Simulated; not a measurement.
**C3H9GaO3 (SMILES C[O][Ga]([O]C)[O]C): density, localisation and related maps**

```xyz
16

C     1.7022    0.3595    2.1823
O     1.5285   -0.1453    0.8767
Ga   -0.0013   -0.0009    0.0027
O    -0.1508   -0.6575   -1.6318
C     0.9176   -1.3070   -2.2847
O    -1.3813    0.8011    0.7626
C    -2.6241    0.9430    0.1108
H     1.9761   -0.4574    2.8581
H     0.8046    0.8451    2.5812
H     2.5160    1.0922    2.1864
H     0.6243   -2.3313   -2.5379
H     1.1527   -0.7802   -3.2154
H     1.8299   -1.3536   -1.6797
H    -2.8771    2.0055    0.0318
H    -3.4051    0.4498    0.6990
H    -2.6351    0.5143   -0.8975
```

Geometry: PBE0-D4/def2-TZVP.

Computed with RKS PBE0-D4/def2-TZVPP.

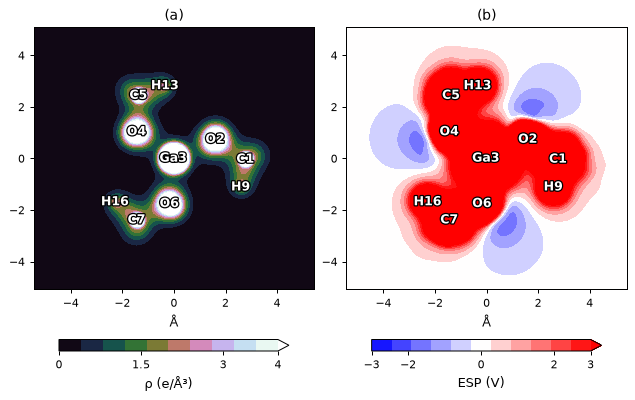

Figure 1. (a) electron density; (b) molecular electrostatic potential on the plane of atoms Ga3, O6 and C7.

Q: Describe what can be read from this map.

A: The section cuts through C, O, Ga and H sites. C–O (1.41 Å): ρ at the midpoint is about 2 e/Å³, with its minimum of 1.7 e/Å³ about 0.5 Å from C. Ga–O (1.77 Å): ρ is about 0.96 e/Å³ halfway. C–H (1.10 Å): ρ is about 2 e/Å³ halfway. In this plane, outside the dense part of the molecule, the potential is most negative (−1.8 V) near O2, O4 and O6.

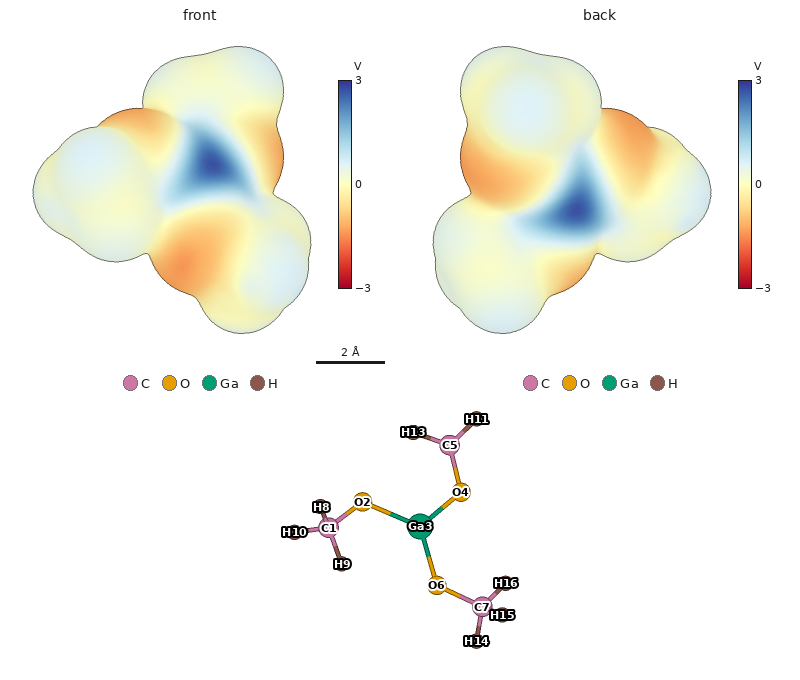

Figure 2. The electrostatic potential painted on the density surface at 0.002 e/bohr³, seen from the front and from behind; red is negative and blue positive. The bare structure is drawn below in the same view.

Q: Which sites attract a positive test charge, and which a negative one?

A: A positive charge is drawn to the negative regions and a negative charge to the positive ones. The most negative region (about −1.3 V, or −30 kcal/mol for a unit charge) lies over O2, O4 and O6, the most positive (about +2.6 V, or +60 kcal/mol for a unit charge) over Ga3.

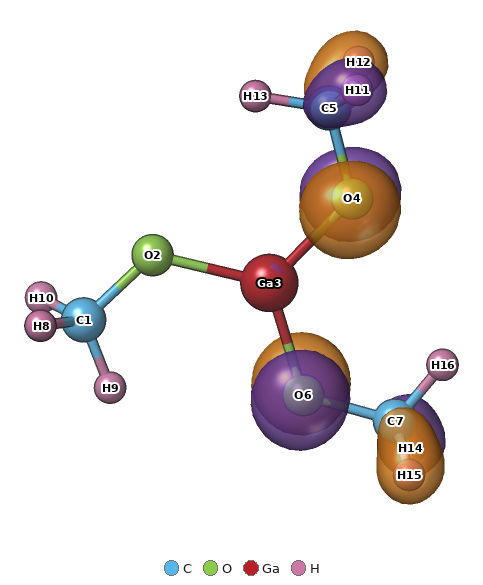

Figure 3. The HOMO at ±0.15 Å⁻³ᐟ² (orange and purple are the two phases), seen at a tilt.

Q: Where does this orbital lie, and at what energy?

A: It lies mainly on O4 (about 30 %), O6 (about 30 %) and Ga3 (about 5 %). It is one of a degenerate set, so its orientation is arbitrary. Its energy is −7.81 eV.

Cost: the PBE0-D4/def2-TZVPP single point behind this (16 atoms in its input) took 7.5 s (wall time) on one NVIDIA H100 GPU, with 2 threads of AMD EPYC 7R13. Launch command: `dft run in.yaml --threads 2 --pin off --events-out ev --progress --plain --max-ram 32768MiB --backend cuda --devices 0, --max-vram 18GiB`. The host and GPU were shared, so the time is rough. The program was a development build.
